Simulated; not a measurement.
C₁₀H₂₆GaN: single-point calculation

The run: single-point calculation of C₁₀H₂₆GaN (Ga(NH2tBu)Et3). Method and program: RKS B2PLYP-d4/cc-pVDZ.

The geometry comes from this level: PBE-D4/def2-SVP.

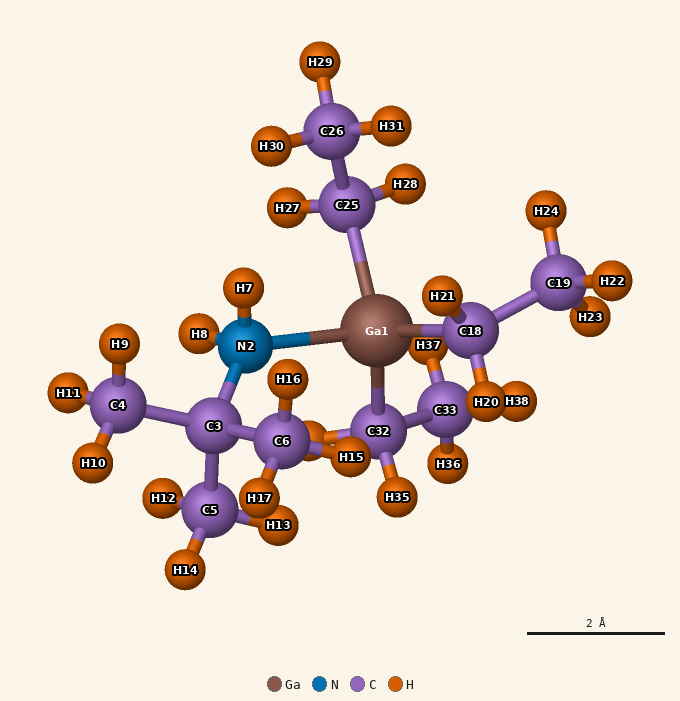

**Figure 1.** The structure as given in the input (ball-and-stick view, seen at a tilt; atoms are numbered from 1 in the order of the input). Sticks mark near contacts. Bond lengths as drawn: C–C 1.53 to 1.54 Å, C–Ga 2.02 to 2.03 Å, C–H 1.11 to 1.12 Å, C–N 1.50 Å, Ga–N 2.20 Å and H–N 1.03 Å.

## Input
```yaml
crystal:
  periodic: [false, false, false]
  atoms:
    - {symbol: Ga, position_ang: [-0.281703, 0.214728, -0.879189]}
    - {symbol: N, position_ang: [-0.267182, 0.176609, 1.317184]}
    - {symbol: C, position_ang: [0.328209, -0.872505, 2.206166]}
    - {symbol: C, position_ang: [0.136826, -0.460339, 3.676530]}
    - {symbol: C, position_ang: [-0.390623, -2.198379, 1.926822]}
    - {symbol: C, position_ang: [1.821605, -0.988204, 1.875880]}
    - {symbol: H, position_ang: [0.156624, 1.089986, 1.543060]}
    - {symbol: H, position_ang: [-1.266371, 0.286560, 1.548775]}
    - {symbol: H, position_ang: [0.638537, 0.506423, 3.890950]}
    - {symbol: H, position_ang: [0.567291, -1.219670, 4.359798]}
    - {symbol: H, position_ang: [-0.939358, -0.354726, 3.927518]}
    - {symbol: H, position_ang: [-1.479830, -2.114841, 2.123106]}
    - {symbol: H, position_ang: [-0.257871, -2.510065, 0.873666]}
    - {symbol: H, position_ang: [0.009806, -2.995627, 2.583132]}
    - {symbol: H, position_ang: [1.974762, -1.298308, 0.825065]}
    - {symbol: H, position_ang: [2.342968, -0.019866, 2.023692]}
    - {symbol: H, position_ang: [2.302001, -1.735397, 2.537416]}
    - {symbol: C, position_ang: [1.665146, 0.349643, -1.397123]}
    - {symbol: C, position_ang: [1.826816, 0.953182, -2.800864]}
    - {symbol: H, position_ang: [2.146312, -0.652879, -1.361912]}
    - {symbol: H, position_ang: [2.212612, 0.973093, -0.654945]}
    - {symbol: H, position_ang: [2.889686, 1.049755, -3.116843]}
    - {symbol: H, position_ang: [1.319870, 0.338257, -3.575472]}
    - {symbol: H, position_ang: [1.379686, 1.968319, -2.866486]}
    - {symbol: C, position_ang: [-1.272232, 1.979115, -0.980446]}
    - {symbol: C, position_ang: [-0.532149, 3.177560, -0.372114]}
    - {symbol: H, position_ang: [-2.287014, 1.878291, -0.530880]}
    - {symbol: H, position_ang: [-1.461627, 2.172147, -2.060612]}
    - {symbol: H, position_ang: [-1.069741, 4.144544, -0.497117]}
    - {symbol: H, position_ang: [-0.367759, 3.067009, 0.725911]}
    - {symbol: H, position_ang: [0.475971, 3.310251, -0.821884]}
    - {symbol: C, position_ang: [-1.346815, -1.409495, -1.423588]}
    - {symbol: C, position_ang: [-1.907151, -1.263276, -2.847088]}
    - {symbol: H, position_ang: [-2.182550, -1.569330, -0.705342]}
    - {symbol: H, position_ang: [-0.714404, -2.323298, -1.361040]}
    - {symbol: H, position_ang: [-2.506014, -2.142494, -3.174291]}
    - {symbol: H, position_ang: [-2.566499, -0.373671, -2.939453]}
    - {symbol: H, position_ang: [-1.097844, -1.133115, -3.597983]}
basis:
  gaussian: {orbitals: cc-pVDZ}
hamiltonian: {xc: {name: B2PLYP}, dispersion: d4}
scf: {omitted_lower_state_checks: [starts]}
```

Command:
```bash
dft run in.yaml --threads 4 --pin off --events-out ev --progress --plain --max-ram 6963MiB
```

## The program's output
```
Error: invalid value for `hamiltonian.dispersion`: no damping is tabulated for this functional; type it, or the functional that lends it
```

## What the run reported

- outcome: refused by the program
- hardware: 4 threads of Arm Neoverse V1, 23 GiB of memory available, shared host

## What went wrong

The input was spoiled on purpose: damping. The program refused the input: “invalid value for `hamiltonian.dispersion`: no damping is tabulated for this functional; type it, or the functional that lends it”

Time and hardware: the run behind this (38 atoms in its input) lasted 0.05 s of wall time on 4 threads of Arm Neoverse V1. The machine was shared, and the program was a development build.
